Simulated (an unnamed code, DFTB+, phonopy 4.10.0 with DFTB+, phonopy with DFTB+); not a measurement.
# GeCl2 (P-6m2): a ladder of cost for phonons, part 4 of 4

Wanted: phonons of GeCl2 (P-6m2) from tight binding beside DFT, with their cost.

unnamed code; DFT PBEsol, scalar-relativistic, plane waves, PAW (first level; the others are named where they enter).

So far. Step 10 (Side by side: unnamed-code PBEsol and DFTB+ GFN1-xTB): The largest difference on the solved modes is 189.3 cm⁻¹, 66 % of the first level's highest frequency, between 82 and 107i cm⁻¹ as paired by rank.

The structure was built from a prototype and need not be the compound's stable phase.

## 13. Force constants by phonopy, DFTB+ GFN1-xTB (own cell) (continued)

Level of this step: GFN1-xTB tight binding, periodic (phonopy 4.10.0 with DFTB+).

The phonon density of states has structure finer than the step of the table below, so its rows give means over 25 cm⁻¹, whole bins alone (the curve runs from -203 to 368 cm⁻¹). Peaks (cm⁻¹: height): Cl -113.3: 0.0133, 80.5: 0.0173, 127.2: 0.0268, 191.8: 0.0644, 281.6: 0.0368; Ge -113.3: 0.0109, -66.6: 0.0121, 80.5: 0.0239, 98.5: 0.0250, 127.2: 0.0305.

Phonopy on the run's constants, 17x17x9 mesh, Gaussian sigma 4.1 cm-1. Phonon density of states against wavenumber; means over each step; values in 1/cm⁻¹/cell:

```tsv
wavenumber (cm⁻¹)	Cl	Ge
-175	0.00590	0.00425
-150	0.00644	0.00531
-125	0.00752	0.00587
-100	0.0103	0.00907
-75	0.00623	0.00780
-50	0.00204	0.00311
-25	3.5e-4	8.7e-4
0	1.1e-4	4.4e-4
25	0.00155	0.00325
50	0.00473	0.00808
75	0.0131	0.0209
100	0.0125	0.0212
125	0.0170	0.0203
150	0.0101	0.00402
175	0.0261	0.00292
200	0.0351	7.2e-4
225	0.00429	4.1e-4
250	0.0209	5.8e-4
275	0.0339	1.9e-4
300	0.0157	2.0e-5
325	0.00441	1.3e-6
350	6.5e-4	0
```

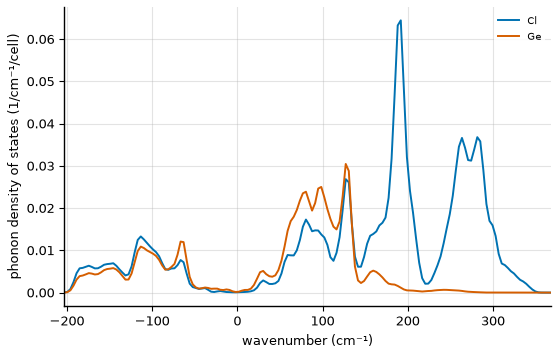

Phonon density of states, plotted against wavenumber.

The thermal lines of the log leave the imaginary modes out and are not taken as results.

The top of the spectrum, reached at another wavevector, goes from 285 cm⁻¹ in the first level to 347 cm⁻¹, in a cell 14.0 % smaller, which alone would push it that way.

## 14. The two compared: unnamed-code PBEsol and DFTB+ GFN1-xTB (own cell)

Modes are paired by rank here, not by symmetry.

Worked out from the results:

```yaml
root_mean_square_difference: 64.98 cm⁻¹
largest_difference: 152.2 cm⁻¹
```

The 12 of 51 modes that differ most. Frequencies side by side:

```tsv
q (reciprocal lattice)	mode	unnamed-code PBEsol (cm⁻¹)	DFTB+ GFN1-xTB (own cell) (cm⁻¹)
0 0 0	4	82.32	-69.86
0 0 0	5	82.32	-69.86
0 0 0	7	103.3	198.6
0 0 0	9	266.1	347.3
0 0 -0.5	3	12.68	110.7
0 0 -0.5	5	82.15	163.5
0 0 -0.5	7	103.6	196.7
0 0.3333 0	1	-43.62	-157.9
0 0.3333 0	2	12.6	-95.85
0 0.3333 -0.5	2	18.95	-96.86
0.3333 0.3333 0	1	-116.6	-193.3
0.3333 0.3333 -0.5	2	-42.99	-129.1
```

Differences on the mesh leave out the acoustic modes at Γ and count each listed wavevector once.

The largest difference on the solved modes is 152.2 cm⁻¹, 53 % of the first level's highest frequency, between 82 and 70i cm⁻¹ as paired by rank.

## 15. Atoms to rest in the given cell, DFTB+ GFN2-xTB

The cell is kept, and the atoms are brought to rest at this level, so that the force constants belong to its own geometry. Extended tight binding keeps a minimal basis and fitted matrix elements, to save cost against DFT; its parameters were fitted to molecules.

This step: GFN2-xTB tight binding, periodic (DFTB+ 25.1).

relax.py reads:

```python
import os
import numpy as np
from ase.io import read, write
from ase.units import Rydberg
from ase.calculators.dftb import Dftb
from ase.constraints import FixSymmetry
from ase.optimize import BFGS

def calculator(label):
    return Dftb(label=label, directory=label, kpts={'size': (6, 6, 4), 'gamma': True}, Hamiltonian_='xTB', Hamiltonian_Method='GFN2-xTB', Hamiltonian_SCCTolerance=1e-8, Hamiltonian_MaxSCCIterations=200, Hamiltonian_Filling='Fermi { Temperature [K] = 300 }', Hamiltonian_Mixer='Broyden { MixingParameter = 0.1 }')

atoms = read('POSCAR')
atoms.set_constraint(FixSymmetry(atoms))
atoms.calc = calculator('relax')
opt = BFGS(atoms, trajectory='relax.traj')
if not opt.run(fmax=0.002, steps=60):
    raise RuntimeError('relaxation not converged')
print('cell', atoms.cell.cellpar().round(4), 'volume per atom', round(atoms.get_volume() / len(atoms), 4))
atoms.set_constraint()
if not os.environ.get('OMPI_COMM_WORLD_RANK', '0').strip('0'):
    write('POSCAR_relaxed', atoms, format='vasp', direct=True, parallel=False)
```

POSCAR reads:

```
Ge Cl
 1.0000000000000000
     3.7024191431519027    0.0000000000000000    0.0000000000000000
    -1.8512095715759513    3.2063890334273615    0.0000000000000000
     0.0000000000000000    0.0000000000000000    7.3641415332314724
 Ge  Cl 
   1   2
Direct
  0.0000000000000000 -0.0000000000000000 -0.0000000000000000
  0.3333333333333333  0.6666666666666666  0.2215512605207726
  0.3333333333333333  0.6666666666666666  0.7784487394792274
```

The run is started by

```
$ OMP_NUM_THREADS=2 python relax.py
```

The program printed:

```text
Note: The following floating-point exceptions are signalling: IEEE_INVALID_FLAG IEEE_DIVIDE_BY_ZERO IEEE_OVERFLOW_FLAG IEEE_UNDERFLOW_FLAG IEEE_DENORMAL
ERROR STOP
      [clock times left out]
Step          Energy          fmax
BFGS:    0     -308.070645        4.245937
BFGS:    1     -308.603652        4.244589
BFGS:    2     -310.583284        5.433637
BFGS:    3     -312.915132        5.282357
BFGS:    4     -314.826378        4.017094
BFGS:    5     -315.889934        0.611285
ase.calculators.calculator.CalculationFailed: Calculator "dftb" failed with command "dftb+ > relax.out" failed in <dir> with error code 1
```

The run stopped without converging: “ase.calculators.calculator.CalculationFailed”.

The self-consistent cycle didn't settle within its iterations, so this level gives no phonons.

## 16. The ladder

Results are set side by side.

The reference's highest value is that of its solved modes. Ladder, by row:

```tsv
level	volume (Å³/atom)	highest (cm⁻¹)	mean of the real modes (cm⁻¹)	deepest imaginary point, path included (cm⁻¹; 0: none)	zero-point energy (eV/cell)	CPU time (s)
unnamed-code PBEsol	29.14	284.9	137.3	-116.6	–	301.1
DFTB+ GFN1-xTB	29.14	264.1	125.3	-217.4	–	–
DFTB+ GFN1-xTB (own cell)	25.06	347.3	169.5	-193.3	–	–
```

The highest mode spans 264.1 to 347.3 cm⁻¹ over the rows.

## 17. Results

* space group after relaxation: P-6m2
* volume per atom: 29.1 Å³
* gap on the k-mesh: 2.64 eV
* highest optical zone-centre mode (no LO-TO term) (first level): 266.1 cm⁻¹
* lowest mode on the q mesh (acoustic ones at the zone centre apart) (first level): -116.6 cm⁻¹
* highest frequency, unnamed-code PBEsol: 284.9 cm⁻¹
* highest frequency, DFTB+ GFN1-xTB: 264.1 cm⁻¹
* highest frequency, DFTB+ GFN1-xTB (own cell): 347.3 cm⁻¹

In words: In the first level's cell, DFTB+ GFN1-xTB misses unnamed-code PBEsol by 26 % of its highest frequency (root mean square). Each in its own relaxed cell, DFTB+ GFN1-xTB misses unnamed-code PBEsol by 23 % of its highest frequency (root mean square). With unnamed-code PBEsol, GeCl2 is unstable, with a mode at 117i cm⁻¹, and its spectrum reaches 285 cm⁻¹. Imaginary modes count as negative numbers here; near zero a small change of the force constants moves a frequency far, so these shares overstate differences in soft modes and another measure could rank the levels otherwise. Where modes are paired by rank, a crossing of modes can hide larger changes than these shares show. No phonons were obtained from DFTB+ GFN2-xTB. No LO-TO term was added to the displaced-cell results, so polar modes near Γ lack their splitting. Fitted and semiempirical models are trusted only near the systems that they were fitted to. These are harmonic frequencies at zero temperature: anharmonic shifts and linewidths and thermal expansion are left out. The structure is a hypothetical one, built on a prototype.

[Host names and launcher messages were left out of these logs when they were recorded.]

[Logs are printed without paths, hosts, clocks, repeated set-up lines and the standing remarks that a program may print on its own settings, such as how far it seeks lower states.]

[Hosts, paths, dates, database ids (printed as entryN), source tags and the programs' standing remarks are cut or masked in the printed files.]
